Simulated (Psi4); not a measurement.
# BNH5F (SMILES [NH3+][BH2-]F), step by step, part 2 of 2

Psi4 1.11. Earlier steps stand in the parts before.

### 3 Vibrational wavenumbers at PBEh-3c/def2-mSVP (density fitting) (run 2)

bfh5n.xyz reads:

```xyz
8
BFH5N
N     -0.441731     0.672253    -0.303290
B      0.379885    -0.641336     0.365945
F      1.305488    -0.995354    -0.614269
H     -0.903733     0.413493    -1.169069
H      0.192900     1.438504    -0.503477
H     -1.146303     1.004556     0.345804
H      0.856764    -0.178222     1.385936
H     -0.507053    -1.452848     0.558448
```

bfh5n.py reads:

```python
import psi4

psi4.set_memory('1600 MB')
psi4.set_num_threads(1)
psi4.set_output_file('run.log', False)

with open('bfh5n.xyz') as f:
    atoms = ''.join(f.readlines()[2:])
m = psi4.geometry('0 1\n' + atoms + 'symmetry c1')

psi4.set_options({
    't': 298.15,
    'rotational_symmetry_number': 1,
})

energy_value, wavefunction = psi4.frequencies('pbeh-3c', return_wfn=True)
print(f'total energy {energy_value:.8f} hartree = {energy_value * 27.211386:.5f} eV')
print('wavenumbers / cm^-1:', wavefunction.frequencies().np.round(1))
for k in ('ZPVE', 'ENTHALPY', 'GIBBS FREE ENERGY'):
    print(f'{k}: {psi4.variable(k):.8f} Eh')
```

Command:

```console
python bfh5n.py
```

run.log (excerpt; [...] marks lines left out):

```text
[...]
  Running in c1 symmetry.
[...]
  Nuclear repulsion =   75.499540713382899
[...]
  Multiplicity = 1
[...]
  Nalpha       = 13
  Nbeta        = 13
[...]
    Number of basis functions: 55
[...]
   @DF-RKS iter   1:  -182.01412866722475   -5.52102e-01   9.63488e-03 ADIIS/DIIS
[...]
   @DF-RKS iter  10:  -182.13790768419261   -1.87583e-12   3.33547e-09 DIIS
[...]
  @DF-RKS Final Energy:  -182.13790768419261
   => Energetics <=
    Nuclear Repulsion Energy =             75.4910712635914365
    One-Electron Energy =                -400.0216436491044192
    Two-Electron Energy =                 156.0006621253224068
    DFT Exchange-Correlation Energy =     -13.6202973473098634
    Empirical Dispersion Energy =           0.0122999233078430
    VV10 Nonlocal Energy =                  0.0000000000000000
    Total Energy =                       -182.1379076841926121
[...]
  -Total Gradient:
     Atom            X                  Y                   Z
    ------   -----------------  -----------------  -----------------
       1       -0.000038987769    -0.000104870027     0.000049843316
       2       -0.000186882023    -0.000168378215    -0.000408345919
       3       -0.000132088803    -0.000087413472     0.000052942299
       4       -0.000007265747     0.000001217166    -0.000001355173
       5        0.000013887696    -0.000017749528     0.000007384024
       6       -0.000021155284     0.000038091959    -0.000031602870
       7        0.000206943192     0.000243235060     0.000619881972
       8        0.000052985129     0.000080639806    -0.000089196105
[...]
  ==> Harmonic Vibrational Analysis <==
[...]
  Freq [cm^-1]                 206.5093            329.5174            583.8178
[...]
  IR activ [km/mol]             0.5443             11.7636             34.4752
[...]
  Freq [cm^-1]                 649.0588            827.7317           1027.5101
[...]
  IR activ [km/mol]             3.0507             43.6511             10.1734
[...]
  Freq [cm^-1]                1067.8797           1094.6070           1222.8444
[...]
  IR activ [km/mol]            40.9973             69.6235             143.6113
[...]
  Freq [cm^-1]                1319.3626           1389.4020           1726.0511
[...]
  IR activ [km/mol]            166.6488            204.4548            33.5293
[...]
  Freq [cm^-1]                1736.1955           2494.8007           2527.1672
[...]
  Freq [cm^-1]                3539.9008           3665.6398           3678.0376
[...]
```

Standard output:

```text
Warning: used thermodynamics relations inappropriate for low-frequency modes: ['206.5093' '329.5174' '583.8178']
total energy -182.13790892 hartree = -4956.22494 eV
wavenumbers / cm^-1: [ 206.5  329.5  583.8  649.1  827.7 1027.5 1067.9 1094.6 1222.8 1319.4
 1389.4 1726.1 1736.2 2494.8 2527.2 3539.9 3665.6 3678. ]
ZPVE: 0.06626286 Eh
ENTHALPY: -182.06643532 Eh
GIBBS FREE ENERGY: -182.09726781 Eh
```

It took 1.9 min on 1 thread of AMD EPYC 9R45 (Zen 5), shared host; peak memory 0.5 GiB.

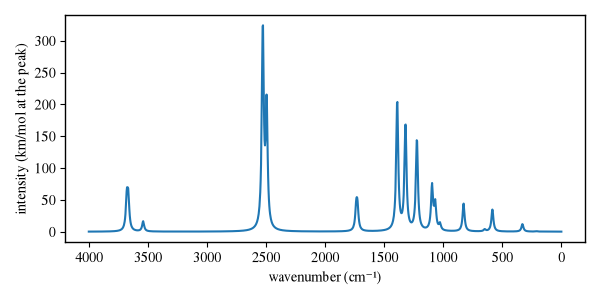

Harmonic infrared spectrum, unscaled, lines broadened by 10 cm⁻¹.

### 4 A single-point energy at CCSD(T)/cc-pVDZ (run 3)

input.inp reads:

```
memory 1600 MB

molecule system {
  0 1
  N     -0.83475061     1.27037406    -0.57313504
  B      0.71787861    -1.21194939     0.69153583
  F      2.46701478    -1.88094646    -1.16080018
  H     -1.70780786     0.78138852    -2.20922023
  H      0.36452817     2.71837859    -0.95143364
  H     -2.16619873     1.89833572     0.65347485
  H      1.61904931    -0.33679077     2.61903947
  H     -0.95819130    -2.74548482     1.05531377
  units bohr
  symmetry c1
}

set globals {
  basis       cc-pVDZ
  reference   rhf
  scf_type    pk
  freeze_core true
}

result, w = energy("ccsd(t)", return_wfn=True)
```

Command:

```console
psi4 -n 1 input.inp input.out
```

input.out (excerpt; [...] marks lines left out):

```text
[...]
  Running in c1 symmetry.
[...]
  Nuclear repulsion =   75.494784696797552
[...]
  Multiplicity = 1
[...]
  Nalpha       = 13
  Nbeta        = 13
[...]
    Number of basis functions: 67
[...]
   @RHF iter   1:  -181.46611612204345   -7.61729e-01   5.93672e-03 DIIS/ADIIS
[...]
   @RHF iter  11:  -181.54972660117264   -2.27374e-13   2.22180e-09 DIIS
[...]
    Orbital Energies [Eh]
    ---------------------
    Doubly Occupied:
       1A    -26.216196     2A    -15.651776     3A     -7.601226
       4A     -1.519840     5A     -1.252763     6A     -0.735805
       7A     -0.732583     8A     -0.731330     9A     -0.623508
      10A     -0.602348    11A     -0.582708    12A     -0.476691
      13A     -0.406509
[...]
  @RHF Final Energy:  -181.54972660117264
   => Energetics <=
    Nuclear Repulsion Energy =             75.4947846967975522
    One-Electron Energy =                -399.8224549846924560
    Two-Electron Energy =                 142.7779436867222387
    Total Energy =                       -181.5497266011726367
[...]
 Multipole Moments:
 ------------------------------------------------------------------------------------
     Multipole            Electronic (a.u.)      Nuclear  (a.u.)        Total (a.u.)
 ------------------------------------------------------------------------------------
 L = 1.  Multiply by 2.5417464519 to convert [e a0] to [Debye]
 Dipole X            :          2.8429323           -4.2149895           -1.3720572
 Dipole Y            :         -1.7603461            3.5682185            1.8078724
 Dipole Z            :         -1.9740142            1.4506106           -0.5234036
 Magnitude           :                                                    2.3291404
[...]
      * MP2 total energy                      = -182.023433169470906
[...]
      * CCSD total energy                     = -182.055214929156790
[...]
      * CCSD(T) total energy                  = -182.065145618073728
[...]
```

Wall time 7.5 s (1 thread of AMD EPYC 9R45 (Zen 5), shared host); peak memory 0.34 GiB.

### 5 What came out

The summary covers parts 1 to 2.

```
                                                                           quantity             value
                                  run 1, PBEh-3c/def2-mSVP: total energy at the end     -182.13791 Eh
                                            run 1, PBEh-3c/def2-mSVP: dipole moment            5.93 D
                                              run 1, PBEh-3c/def2-mSVP: HOMO energy          -8.26 eV
                                              run 1, PBEh-3c/def2-mSVP: LUMO energy           2.27 eV
                                            run 1, PBEh-3c/def2-mSVP: HOMO–LUMO gap          10.53 eV
                               run 2, PBEh-3c/def2-mSVP: lowest harmonic wavenumber          207 cm⁻¹
                              run 2, PBEh-3c/def2-mSVP: highest harmonic wavenumber         3678 cm⁻¹
                                        run 2, PBEh-3c/def2-mSVP: zero-point energy      174.0 kJ/mol
run 2, PBEh-3c/def2-mSVP: ideal-gas entropy at 298.15 K (symmetry number 1 as used)  64.9 cal/(mol K)
                                               run 3, CCSD(T)/cc-pVDZ: total energy     -182.06515 Eh
                        run 3, CCSD(T)/cc-pVDZ: HOMO energy (Hartree–Fock orbitals)         -11.06 eV
                        run 3, CCSD(T)/cc-pVDZ: LUMO energy (Hartree–Fock orbitals)           3.76 eV
                      run 3, CCSD(T)/cc-pVDZ: HOMO–LUMO gap (Hartree–Fock orbitals)          14.83 eV
                run 3, CCSD(T)/cc-pVDZ: correlation energy (3 core orbitals frozen)        -515.4 mEh
                                             run 3, CCSD(T)/cc-pVDZ: (T) correction         -9.93 mEh
                                              run 3, CCSD(T)/cc-pVDZ: T1 diagnostic             0.010
```

**Reading.** The optimisation (run 1, PBEh-3c/def2-mSVP) took 6 steps and changed the energy by -0.072 eV. All 18 modes (run 2, PBEh-3c/def2-mSVP) are real, so the shape is a minimum at this level. The triples (run 3, CCSD(T)/cc-pVDZ) make up 1.9 % of the correlation energy.
